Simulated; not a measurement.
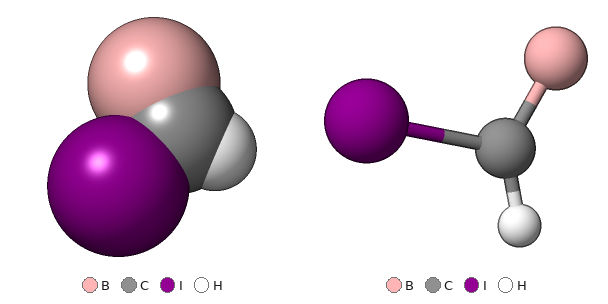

Two views of one molecule.

The species has charge −1 and is a spin singlet. The geometry was computed by an optimisation with PBE0-D4/def2-TZVPD. No frequency run is at hand to confirm it as a minimum.

> Count the atoms of each element.

CHBI(-), 4 atoms: 1 carbon, 1 hydrogen, 1 boron and 1 iodine.

> How many sets of symmetry-equivalent atoms are there?

4: 1 B, 1 C, 1 I, 1 H.

> Give the symmetry (Schoenflies symbol).

Cs.

Run time: the PBE0-D4/def2-TZVPD run behind this (4 atoms in its input) took 18 s of wall time on 2 threads of Arm Neoverse V1. The host was shared, and the program was a development build.
